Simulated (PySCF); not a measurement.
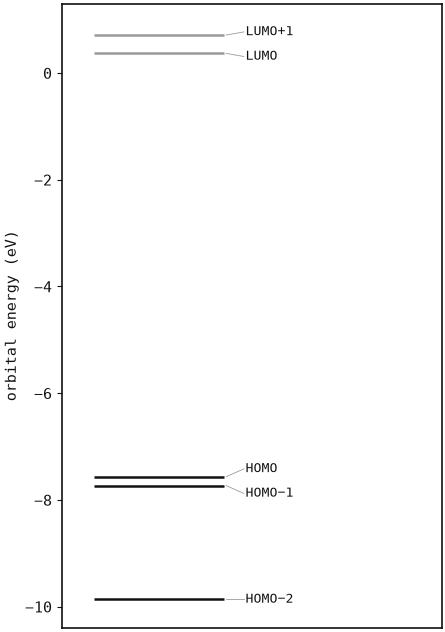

Kohn-Sham orbital energies near the frontier, PBE0/def2-SVPD, PySCF, at a GFN2-xTB geometry (no frequency check), isolated molecule; empty levels in grey, levels within 0.03 eV side by side.

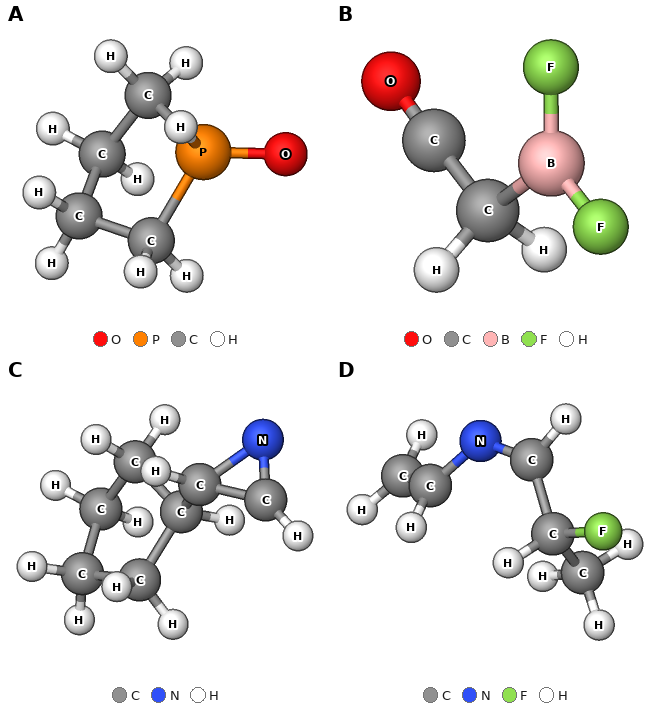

Which molecule has this level scheme? The candidates are drawn in the second picture. Charge and spin: A neutral singlet; B +1 singlet; C neutral singlet; D neutral singlet.

Answer. Structure A, C₄H₉OP, SMILES O=[PH]1CCCC1. HOMO −7.57 eV, LUMO 0.37 eV, separation 7.93 eV.

Note: the tight-binding geometry is rougher than a DFT one and adds to the error; one conformer of a flexible molecule; empty levels above zero depend strongly on the basis.

Cost: 4 timed runs behind this (TDDFT PBE0/def2-SVPD; inputs of 8 to 19 atoms) took 11 to 94 s of wall time each, on one thread of Arm Neoverse N1 or Arm Neoverse V2. The hosts were shared with other jobs.
